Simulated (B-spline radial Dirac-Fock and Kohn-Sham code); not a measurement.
Neutral Lr, M5 (3d5/2) edge at 4880.1 eV (a computed orbital energy). Computed with a radial B-spline solver: first Born approximation, a Dirac–Hartree–Slater potential with a Latter tail, continuum alone (no white lines).

What should this plot look like? The generalised oscillator strength of one subshell against momentum transfer and energy above the edge (a Bethe surface; one row an energy, not to scale).

At 40 eV above the edge the optical limit (small q) is 1.68 keV⁻¹; the strength is flat at small q (the dipole region) and has dropped to half near q ≈ 12 bohr⁻¹. At 15 eV above the edge the optical limit is 1.16 keV⁻¹.

Here it is:

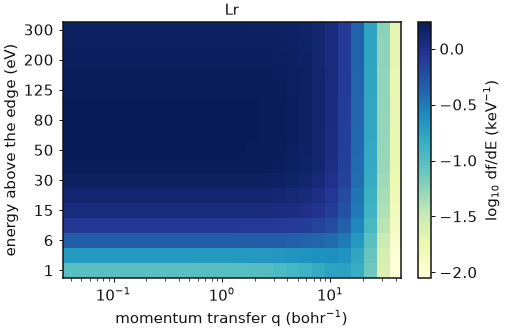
